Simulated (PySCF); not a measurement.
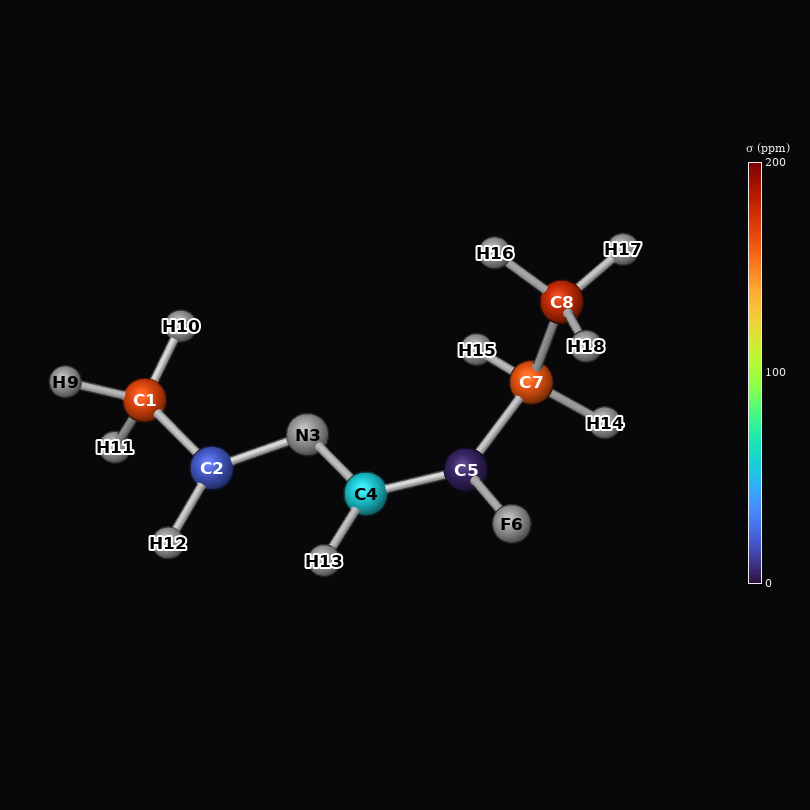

Atoms are coloured by their isotropic NMR shieldings (C only, the others grey). Geometry: a frame of a GFN2-xTB molecular-dynamics simulation, not a minimum. Level of theory: GIAO PBE0/pcSseg-1 NMR shielding, non-relativistic, gas phase (PySCF 2.14.0).

List the isotropic NMR shieldings of the C atoms.

| atom | σ (ppm) |
| --- | --- |
| C1 | 166.1 |
| C2 | 21.0 |
| C4 | 56.9 |
| C5 | 4.7 |
| C7 | 161.1 |
| C8 | 177.0 |

Cost: the PBE0/pcSseg-1 NMR shielding run behind this (18 atoms in its input) took 31 s of wall time on one thread (processor not recorded).
